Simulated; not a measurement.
# TiReS3: properties of a relaxed candidate

Aim: for this structure of TiReS3, see whether it has a gap, which orbitals make up the states near it and how charge is shared.

Program: an electronic-structure code. Level of theory: DFT PBE, scalar-relativistic, plane waves, PAW. These are calculated values, not measurements.

2 further runs of the same task are left out: 2 that didn't finish.

### 1 The system as given

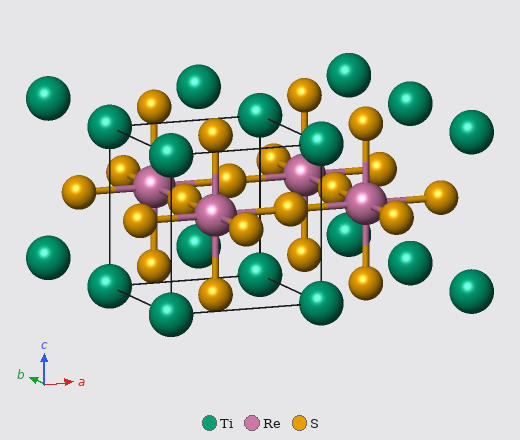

Start, viewed slightly off an axis; titanium teal, rhenium pink, sulfur amber. 2×2×1 cells are drawn. Atoms on the faces are drawn again on the opposite ones.

Structure file:

```cif
data_structure
_symmetry_space_group_name_H-M 'P 1'
_symmetry_Int_Tables_number 1
_cell_length_a 4.6280
_cell_length_b 4.6280
_cell_length_c 4.6280
_cell_angle_alpha 90.000
_cell_angle_beta 90.000
_cell_angle_gamma 90.000
_cell_volume 99.13
loop_
_atom_site_label
_atom_site_type_symbol
_atom_site_fract_x
_atom_site_fract_y
_atom_site_fract_z
_atom_site_occupancy
Ti1 Ti 0.00000 0.00000 0.00000 1
Re1 Re 0.50000 0.50000 0.50000 1
S1 S 0.00000 0.50000 0.50000 1
S2 S 0.50000 0.00000 0.50000 1
S3 S 0.50000 0.50000 0.00000 1
```

The cell was relaxed beforehand at this level, from a database cell with other species swapped in; it needn't be the stable form of this composition. At a tolerance of 0.05 Å it has space group Pm-3m (No. 221); it has 19.83 Å³/atom, an uncorrected energy of +0.32 eV/atom over the elements.

### 2 Electronic structure at the relaxed geometry

The input, input.yaml:

```yaml
crystal:
  lattice:
    - [4.6280112053, 0.0, 0.0]
    - [0.0, 4.6280112053, 0.0]
    - [0.0, 0.0, 4.6280112053]
  atoms:
    - { symbol: Ti, position: [0.0, 0.0, 0.0], spin: 2.07 }
    - { symbol: Re, position: [0.5, 0.5, 0.5], spin: 0.5 }
    - { symbol: S, position: [0.0, 0.5, 0.5] }
    - { symbol: S, position: [0.5, 0.0, 0.5] }
    - { symbol: S, position: [0.5, 0.5, 0.0] }
basis:
  ecutwfc: 420
kpoints:
  mp_grid: { grid: [8, 8, 8] }
  band_path:
    path:
      - [[0.0, 0.0, 0.0], [0.0, 0.5, 0.0], [0.5, 0.5, 0.0], [0.0, 0.0, 0.0], [0.5, 0.5, 0.5], [0.0, 0.5, 0.0]]
      - [[0.5, 0.5, 0.5], [0.5, 0.5, 0.0]]
    npoints: 14
hamiltonian:
  xc: pbe
scf:
  occupations: { method: gaussian, width: 0.1 }
  n_extra_bands: 12
output:
  forces: true
  stress: true
  eigenvalues: true
  populations: true
  dos: { projected: true, de: 0.02, nscf_kmesh: { grid: [10, 10, 10] } }
  bader: true
  write_density: true
  write_potential: true
  elf: true
  volumetric_format: npy
magnetization:
  spin_polarized: true
checkpoint:
  read: start.run
  write: ck
  compress: false
  write_wavefunctions: false
  write_every: 100000
```

Run with:

```sh
$ dft run input.yaml --threads 1 --pin off --max-ram 2560MiB --backend cpu --events-out ev --progress --plain --runs-dir out
```

Standard output:

```text
Warning: checkpoint.read: spin seed differs: saved 13f2d1074be4…, current 224473ae42a7…; the loaded state replaces the seed-built initial guess (but the starting_ns of a DFT+U solve that opens without the state's occupation matrices), so the run may converge into the producing seed's basin, or, where the symmetry group that follows from this deck's starting moments and starting_ns does not hold the saved magnetisation, lose that magnetisation at its first build. Where atoms have moved since the state was saved, this difference can also decide whether moments are moved with them. A self-consistent run of this deck without the state starts from its starting moments and, under a DFT+U term, its starting_ns
Warning: RAYON_NUM_THREADS=1 ignored (pool sized by the plan → 1); use --threads N
scf.n_extra_bands = 12 over 23 filled bands (N_el = 45.0): the run solves 35 bands
Engine: dft, aarch64-unknown-linux-gnu
Pseudopotentials: kind: paw
Pseudopotential: Ti, paw, valence charge 12, recommended cutoff 420 eV (normal), Ti.paw
Pseudopotential: Re, paw, valence charge 15, recommended cutoff 420 eV (normal), Re.paw
Pseudopotential: S, paw, valence charge 6, recommended cutoff 420 eV (normal), S.paw
Functional definition: PBE
  parameter kappa = 0.804
  parameter beta = 0.06672455060314922
  exchange = pbe_x(kappa = kappa, mu = beta*pi^2/3)
  correlation = pbe_c(beta = beta)
Crystal: 5 atoms, lattice volume = 99.125 Å³
Basis set: ecut = 420 eV, 1935 PW (Γ), exchange–correlation on 64×64×64 points (8 copies of the dense FFT grid, shifted against one another)
Bands: 35, of which v1, the nominal top of the filled ones, is band 23 counted from 1 (22 counted from 0)
Symmetry: 48 space group operations
Space group: Pm-3m (ITA 221), of the structure as read, at distance tolerance 4.6e-5 Å
Magnetic group: BNS 221.92 (UNI 1594), of the structure as read, at distance tolerance 4.6e-5 Å
k-points: 35 of 512
Non-local potential: Ti, projectors of the file, l = 0: 3, l = 1: 2, l = 2: 3, l = 3: 1
Non-local potential: Re, projectors of the file, l = 0: 3, l = 1: 2, l = 2: 2, l = 3: 1
Non-local potential: S, projectors of the file, l = 0: 2, l = 1: 2, l = 2: 2
PAW form: soft (Blöchl's): semilocal exchange-correlation on the pseudo side does not see the compensation charge
PAW one-centre angular grid: Ti, 590 points (default); XC on 64 Gauss nodes
PAW one-centre angular grid: Re, 590 points (default); XC on 64 Gauss nodes
PAW one-centre angular grid: S, 110 points (default); XC on 64 Gauss nodes
Initial density: read from a saved state, or passed on in memory by an earlier SCF of this step, an earlier step, the calling program or the single point that the run made first
Starting moments: Σ|m| = 2.57 μB on 2 of 5 sites; this step starts from the density that it was given
Initial wavefunctions: pseudopotential atomic-orbital guess
Functional: x = pbe(κ = 0.804, μ = 0.2195149727645171), c = pbe(β = 0.06672455060314922)
iter 1 solved again at ethr=1.91e-6 eV; its pass at ethr=3.10e-3 eV (dr2=8.61e-4 eV) is discarded
SCF iter   1: F=—  HF=-16072.324867 eV  |F-HF|=—  |Δ(HF+E_count)|=         —  Δρ=8.19e-7 (↑8.19e-7 ↓7.68e-7)  dr2=1.48e-9  dr2_m=7.79e-11  M=2.625 μB ∫|m|=3.022 μB  β_m=0.30  ethr=1.91e-6  ⟨swp⟩=3.0  Hψ=15343  notcnv=0
eigensolver tolerance schedule: the retry pair's looser diagonalisation over-reported the residual by 580734.04 of it (diagonalisation noise at an unbounded share of the residual, at the tolerance the schedule requests for it); recorded, not acted on — ethr = c·dr2/N_el stays at c = 1.0e-1
preconditioner: auto → Kerker (q_TF=auto, 2.392 Å⁻¹)  [metal: Δε(μ)=0.008 eV  Ē_g=8.781 eV  σ=0.100 eV  W_gap=0.05  n_scr=26 (ndim 8)  ℏωp=20.1 eV  f_vac=0.000  D(μ)=6.68/eV (n_scr^D=80)]
spin=Collinear: Kerker preconditioning applied to the charge; magnetization (m = ρ↑ − ρ↓) channel mixes plain (no charge-response kernel on spin).
SCF iter   2: F=—  HF=-16072.324863 eV  |F-HF|=—  |Δ(HF+E_count)|=   3.90e-6  Δρ=5.72e-7 (↑5.72e-7 ↓2.09e-7)  dr2=6.06e-10  dr2_m=6.41e-11  M=2.625 μB ∫|m|=3.022 μB  β_m=0.25  ethr=3.29e-12  ⟨swp⟩=11.0  Hψ=16167  notcnv=0
SCF iter   3: F=-16072.324863 eV  HF=-16072.324863 eV  |F-HF|=9.28e-11  |Δ(HF+E_count)|=  4.37e-11  Δρ=1.92e-7 (↑1.92e-7 ↓1.75e-7)  dr2=1.21e-10  dr2_m=1.96e-12  M=2.625 μB ∫|m|=3.022 μB  ethr=1.35e-12  ⟨swp⟩=3.8  Hψ=8637  notcnv=0
SCF 1 converged in 3 iterations: F = -16072.324863 eV  dr2 = 1.21e-10
Symmetry: 12 space group operations
k-points: 65 of 512
Initial wavefunctions: those read from a saved state, or passed on in memory by an earlier step or the calling program
iter 1 solved again at ethr=1.00e-12 eV; its pass at ethr=2.22e-6 eV (dr2=1.21e-10 eV) is discarded
SCF iter   1: F=—  HF=-16072.324863 eV  |F-HF|=—  |Δ(HF+E_count)|=         —  Δρ=1.92e-7 (↑1.92e-7 ↓1.75e-7)  dr2=1.21e-10  dr2_m=1.96e-12  M=2.625 μB ∫|m|=3.022 μB  ethr=1.00e-12  ⟨swp⟩=1.0  Hψ=21495  notcnv=0
spin=Collinear: Kerker preconditioning applied to the charge; magnetization (m = ρ↑ − ρ↓) channel mixes plain (no charge-response kernel on spin).
SCF iter   2: F=—  HF=-16072.323765 eV  |F-HF|=—  |Δ(HF+E_count)|=   1.10e-3  Δρ=1.12e-3 (↑1.12e-3 ↓3.87e-4)  dr2=2.27e-3  dr2_m=1.71e-4  M=2.618 μB ∫|m|=2.991 μB  ethr=2.22e-6  ⟨swp⟩=1.0  Hψ=17561  notcnv=0
SCF iter   3: F=—  HF=-16072.324431 eV  |F-HF|=—  |Δ(HF+E_count)|=   6.66e-4  Δρ=4.35e-4 (↑4.35e-4 ↓7.45e-5)  dr2=2.34e-4  dr2_m=3.88e-5  M=2.623 μB ∫|m|=3.007 μB  ethr=2.22e-6  ⟨swp⟩=1.0  Hψ=10691  notcnv=0
an SCF along what the orbitals of the run's state read of its open shells (or to have them read: on a GPU, or by another smearing), with 36 of the crystal's symmetry operations given up (65 k-points in place of 35), reached no lower state that the run goes on to. This is no proof of a minimum
NSCF: frozen V_eff on 86 k-points
NSCF: frozen V_eff on 56 k-points
SCF converged after 3 iterations
Magnetization: 2.6254 μB (23.8127 up, 21.1873 down)
Absolute magnetization: 3.0217 μB (∫|ρ↑−ρ↓|, with the PAW one-centre terms)
Spin contamination: 0.1146 ħ² per cell (⟨S²⟩ above its minimum at these occupations)
Per-site moments (μB) at R_I (Å): [(1.8857916060838826, 1.3499054690034198), (0.4571564362244201, 0.954527311093125), (-0.052622046815690084, 0.954527311093125), (-0.05262204681569032, 0.954527311093125), (-0.05262204681569032, 0.954527311093125)]
Free energy (F): -16072.324863 eV
Harris-Foulkes:  -16072.324863 eV  (|F-HF|=9.28e-11)
Internal energy: -16072.291473 eV  (E = F + TS)
E sigma→0 (E₀):  -16072.308168 eV
Entropy (-TS):   -0.033389 eV (-6.678 meV/atom)
Fermi energy:    10.124285 eV
--- Per-component energies (eV) ---
  E_band       = -443.062157
  E_kinetic    = 1133.008351
  E_local      = -2955.996506  (includes V_loc(G=0)·N_el)
  E_nonlocal   = 149.299941
  E_hartree    = 1123.463772
  E_xc         = -789.563769
  E_vxc        = -684.206867  (∫ρ·V_xc dr)
  E_paw        = -11510.068897  (= ΣΔE_a)
  E_vpaw       = -332.095183  (= ΣTr[D̂ρ^β])
  E_aug_tail   = 0.000051  (compensation charges beyond the density's cutoff)
  E_ewald      = -3222.434416
  E_smearing   = -0.033389  (= −TS)
  E_closure    = -0.000000  (closes the sum)
  Σ components = -16072.324863   (vs F -16072.324863, Δ=0.00e0)
--- Forces (eV/Å), atoms counted from 1 ---
  atom   1  Ti    -0.00000000    -0.00000000     0.00000000
  atom   2  Re    -0.00000000     0.00000000     0.00000000
  atom   3  S      0.00000000     0.00000000     0.00000000
  atom   4  S      0.00000000    -0.00000000    -0.00000000
  atom   5  S      0.00000000    -0.00000000     0.00000000
  max |Σ_I F_I| component: 2.63e-30 eV/Å
--- Stress (GPa, compression-positive) ---
       -0.013522       0.000000       0.000000
        0.000000      -0.013522       0.000000
        0.000000       0.000000      -0.013522
  P = ⅓ Tr σ = -0.0135 GPa (-0.135 kbar)
--- Band table (eV; the first three rows and the last of 70) ---
  k-point 0 ↑: bands = ["-70.8394", "-48.2060", "-32.8503", "-32.8503", "-32.8503", "-24.4814", "-24.4814", "-24.4814", "-4.9752", "-3.1251", "-3.1251", "4.8607", "4.8607", "4.8607", "7.2868", "7.2868", "7.2868", "7.9326", "7.9326", "7.9326", "8.6618", "8.6618", "8.6618", "9.2535", "9.2535", "9.8673", "10.0440", "10.0440", "10.0440", "10.3892", "10.3892", "14.3039", "16.2407", "16.2407", "18.6480"]
  k-point 1 ↑: bands = ["-70.8394", "-48.2060", "-32.8510", "-32.8503", "-32.8503", "-24.4816", "-24.4813", "-24.4813", "-4.9020", "-3.1183", "-3.1140", "4.5541", "4.8805", "4.8805", "6.7803", "6.7803", "7.3035", "7.6761", "7.8077", "8.2699", "8.2699", "8.8974", "8.8974", "9.4800", "9.4894", "10.0217", "10.1570", "10.1570", "10.2021", "10.4172", "11.0025", "14.7605", "16.0275", "16.4562", "17.8398"]
  k-point 2 ↑: bands = ["-70.8393", "-48.2060", "-32.8527", "-32.8503", "-32.8503", "-24.4822", "-24.4813", "-24.4813", "-4.7129", "-3.1018", "-3.0902", "3.8904", "4.9474", "4.9474", "6.1594", "6.1594", "6.7839", "7.2454", "7.3449", "8.2999", "8.2999", "9.6752", "9.6752", "9.7100", "9.8072", "9.9664", "10.4265", "10.4265", "10.5075", "10.8751", "11.8165", "15.3549", "16.2263", "16.8883", "16.8883"]
  k-point 34 ↓: bands = ["-70.5497", "-46.4968", "-32.4787", "-32.4787", "-32.4787", "-22.7706", "-22.7706", "-22.7706", "-2.9486", "-2.9486", "-2.9486", "1.8688", "3.6507", "3.6507", "3.8413", "3.8413", "3.8413", "9.4881", "9.4881", "9.4881", "10.8996", "11.1264", "11.1264", "11.1264", "11.5441", "11.5441", "11.5441", "11.8335", "11.8335", "16.4740", "16.4740", "16.4740", "17.7977", "17.7977", "18.3880"]
--- Löwdin populations: 5 sites ---
  site symbol       q [e]    m [muB]
     0     Ti     11.1196     2.2065
     1     Re     14.5508     0.6190
     2      S      6.3386    -0.0785
     3      S      6.3386    -0.0785
     4      S      6.3386    -0.0785
  spilling = 0.006972 (of n_electrons = 45.000000)
--- Bader charges: 5 sites ---
  site symbol  charge [e]  shift [e]    m [muB]
     0     Ti      1.3675     0.0000     1.9559
     1     Re      1.2490     0.0079     0.6024
     2      S     -0.8722     0.0026     0.0224
     3      S     -0.8722     0.0026     0.0224
     4      S     -0.8722     0.0026     0.0224
  estimated error of the sums over rays = 3.6e-4 e
```

It took 1.9 min on 1 thread of Arm Neoverse V2, shared host; peak memory 1.2 GiB.

start.run is the saved state of the run that this one goes on from.

Site by site:

```
atom  moment in the atom's sphere (μB)  Löwdin electrons  Bader charge (e)  Bader volume (Å³)
 Ti1                              1.89             11.12             +1.37               17.2
 Re2                              0.46             14.55             +1.25               13.4
  S3                             -0.05              6.34             -0.87               22.9
  S4                             -0.05              6.34             -0.87               22.9
  S5                             -0.05              6.34             -0.87               22.9
```

The Löwdin counts miss 0.31 of the 45 electrons, which the atomic orbitals do not span, so they are no charges.

bands.tsv at the labelled points (eV, zero at the Fermi level; the bands nearest the Fermi level):

| point | band 21 dn | band 22 up | band 23 up | band 24 up | band 25 up | band 26 up | band 22 dn | band 27 up |
| --- | --- | --- | --- | --- | --- | --- | --- | --- |
| Γ | -1.48 | -1.46 | -1.46 | -0.87 | -0.87 | -0.26 | -1.48 | -0.08 |
| X | -1.83 | -0.24 | -0.10 | -0.10 | 0.56 | 0.60 | 0.15 | 0.60 |
| M | 0.53 | -0.21 | -0.21 | -0.17 | 0.41 | 0.57 | 0.63 | 0.87 |
| Γ | -1.48 | -1.46 | -1.46 | -0.87 | -0.87 | -0.26 | -1.48 | -0.08 |
| R | 0.78 | -0.09 | -0.09 | -0.09 | -0.02 | -0.02 | 1.00 | 0.52 |
| X | -1.83 | -0.24 | -0.10 | -0.10 | 0.56 | 0.60 | 0.15 | 0.60 |
| R | 0.78 | -0.09 | -0.09 | -0.09 | -0.02 | -0.02 | 1.00 | 0.52 |
| M | 0.53 | -0.21 | -0.21 | -0.17 | 0.41 | 0.57 | 0.63 | 0.87 |

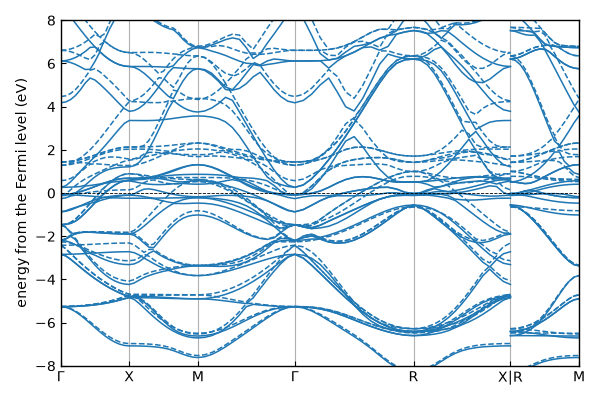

Bands along the path. Spin down is dashed. Deeper bands lie below the window drawn.

States per cell in windows of 1 eV, from dos.tsv and pdos.tsv (zero at the Fermi level):

```
from  to  total  Ti 4s  Ti 3d  Re 5d  S 3p
  -8  -7   0.98   0.00   0.00   0.18  0.62
  -7  -6   2.79   0.07   0.02   0.90  1.67
  -6  -5   4.56   0.05   0.08   1.17  3.11
  -5  -4   2.35   0.01   0.07   0.69  1.48
  -4  -3   2.01   0.06   0.06   0.46  1.33
  -3  -2   3.43   0.03   0.23   0.41  2.60
  -2  -1   2.42   0.01   0.26   0.35  1.74
  -1   0   4.36   0.11   1.88   1.32  0.93
   0   1   6.83   0.25   2.79   1.94  1.48
   1   2   5.20   0.31   3.35   0.53  0.52
   2   3   2.53   0.29   1.06   0.32  0.46
   3   4   1.34   0.37   0.07   0.22  0.31
   4   5   1.43   0.11   0.01   0.19  0.22
   5   6   2.23   0.09   0.02   0.15  0.21
```

Below -8 eV lie 22 or so more states.

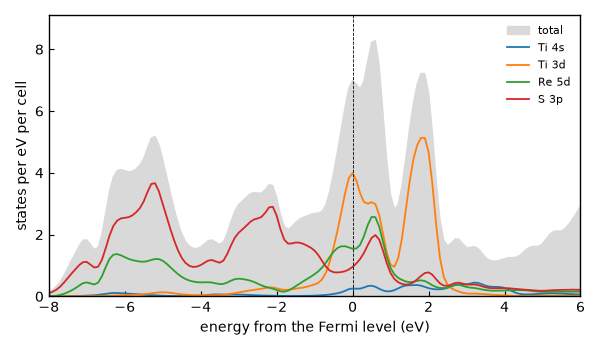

Total and projected density of states, smoothed over about 0.40 eV.

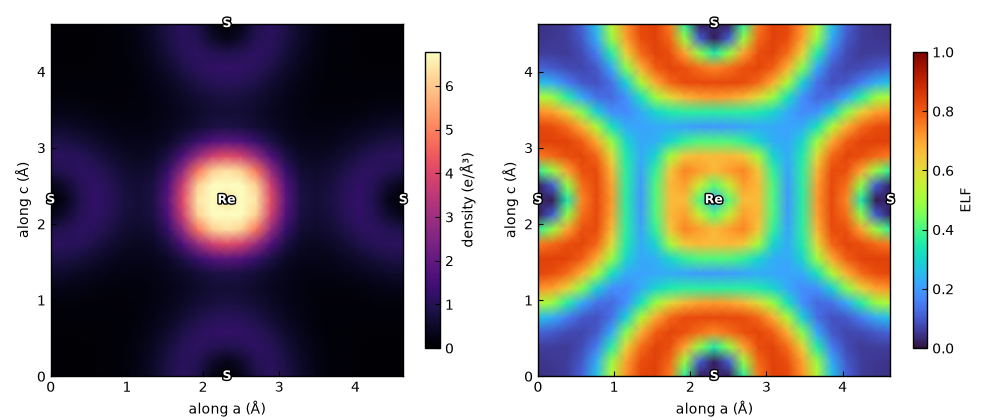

Density (left) and ELF (right) in a lattice plane of the grid's cell (edges 4.63 and 4.63 Å, at 0.500 of the third edge), which holds Re and S. Only atoms in the plane are labelled. Both are smooth fields of the valence electrons: close to the nuclei they are not physical.

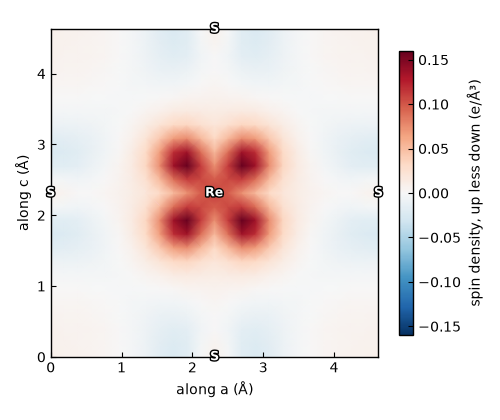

Spin density in a lattice plane of the grid's cell (edges 4.63 and 4.63 Å, at 0.500 of the third edge), which holds Re and S.

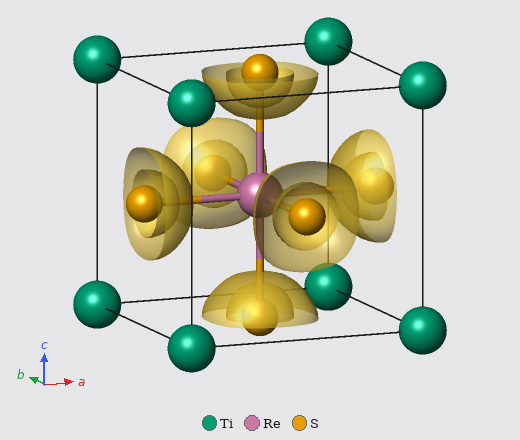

Surface of ELF = 0.80, drawn in one cell.

The highest ELF values outside the cores: 0.86 in the shell around S, 0.8 Å from S.

### 3 The same system, input altered

The input, input.yaml:

```yaml
crystal:
  lattice:
    - [4.6280112053, 0.0, 0.0]
    - [0.0, 4.6280112053, 0.0]
    - [0.0, 0.0, 4.6280112053]
  atoms:
    - { symbol: Ti, position: [0.0, 0.0, 0.0], spin: 2.07 }
    - { symbol: Re, position: [0.5, 0.5, 0.5], spin: 0.5 }
    - { symbol: S, position: [0.0, 0.5, 0.5] }
    - { symbol: S, position: [0.5, 0.0, 0.5] }
    - { symbol: S, position: [0.5, 0.5, 0.0] }
basis:
  ecutwfc: 420
  ecutrho_ratio: 1
kpoints:
  mp_grid: { grid: [8, 8, 8] }
hamiltonian:
  xc: pbe
scf:
  occupations: { method: gaussian, width: 0.1 }
  max_iter: 60
output:
  forces: true
  eigenvalues: true
  stress: true
magnetization:
  spin_polarized: true
```

Run with:

```sh
$ dft run input.yaml --threads 1 --pin off --max-ram 2560MiB --backend cpu --events-out ev --progress --plain --runs-dir out
```

Standard output (excerpt; [...] marks lines left out):

```text
Warning: basis.ecutrho_ratio = 1 (ecutrho = 420 eV) is below the records' recommended 1680 eV
Warning: where an SCF of this run starts from atoms to list the orders of its open shells, Ti (site 0, from 0) starts with 2.00 μB on its 3d shell, in the place of the 2.07 μB that the deck gives it: its open shells can hold no more by Hund's first rule. To start from spheres of the given [...]
settings of this run that can trade accuracy for cost: basis.ecutrho_ratio < 4. Do not mix this run's numbers with those of runs without the same settings; the input reference describes each key
Warning: RAYON_NUM_THREADS=1 ignored (pool sized by the plan → 1); use --threads N
[...]
[... 5 set-up lines as earlier in the session ...]
[...]
Crystal: 5 atoms, lattice volume = 99.125 Å³
[...]
Spin contamination: 0.0895 ħ² per cell (⟨S²⟩ above its minimum at these occupations)
Per-site moments (μB) at R_I (Å): [(1.8483787155652966, 1.3499054690034198), (0.4732124183298689, 0.954527311093125), (-0.0420761241534109, 0.954527311093125), (-0.04207612415341083, 0.954527311093125), (-0.042076124153410846, 0.954527311093125)]
Free energy (F): -16073.299939 eV
[...]
E sigma→0 (E₀):  -16073.284046 eV
Entropy (-TS):   -0.031788 eV (-6.358 meV/atom)
Fermi energy:    10.194050 eV
[...]
--- Forces (eV/Å), atoms counted from 1 ---
  atom   1  Ti    -0.00000000    -0.00000000     0.00000000
  atom   2  Re     0.00000000     0.00000000     0.00000000
  atom   3  S     -0.00000000     0.00000000    -0.00000000
  atom   4  S      0.00000000     0.00000000     0.00000000
  atom   5  S      0.00000000    -0.00000000     0.00000000
[...]
--- Stress (GPa, compression-positive) ---
        8.101268       0.000000       0.000000
        0.000000       8.101268       0.000000
        0.000000       0.000000       8.101268
  P = ⅓ Tr σ = 8.1013 GPa (81.013 kbar)
--- Band table (eV; the first three rows and the last of 70) ---
[...]
settings of this run that can trade accuracy for cost: basis.ecutrho_ratio < 4. Do not mix this run's numbers with those of runs without the same settings; the input reference describes each key
```

It took 2.3 min on 1 thread of Arm Neoverse V2, shared host; peak memory 0.78 GiB.

### 4 Can this result be trusted?

The run converged and reported no error, with warnings (cutoff below recommended, given moment on shells). Its log warns: «basis.ecutrho_ratio = 1 (ecutrho = 420 eV) is below the records' recommended 1680 eV»

In the input, basis.ecutrho_ratio is 1. The grid or cutoff for the density and potential is too coarse for the wavefunction basis: a density holds Fourier components up to twice the waves' wavevector.

The way back: delete basis.ecutrho_ratio (the default then holds).

```
    run     ending    energy change  pressure (GPa)  gap (eV)  abs. moment (μB)  force (eV/Å)  cycles     time
 step 2  converged                0             0.0      0.00              3.02          0.00       -  1.9 min
altered  converged  -195.0 meV/atom             8.1      0.00              2.94          0.00      22  2.3 min
```

Changing the numerical grids moves the energy by -195.0 meV/atom, and the pressure goes from 0.0 to 8.1 GPa and the absolute moment goes from 3.02 to 2.94 μB. The log warns that the cutoff is under what these potentials recommend, so the shift holds truncation error.

### 5 Results

```
                 quantity                          value
                      gap                   none (metal)
states at the Fermi level           9.10 per eV per cell
            Bader charges  Ti +1.37, Re +1.25, S -0.87 e
```

In words: It comes out metallic. Of the projected weight within 0.25 eV of the Fermi level, the largest part is Ti 3d (58 %) and Re 5d (23 %). Charge transfer between the atoms is strong (Bader charges up to 1.4 e). These runs have no spin-orbit coupling; with Re it would split and shift bands. Other magnetic orders were not searched.
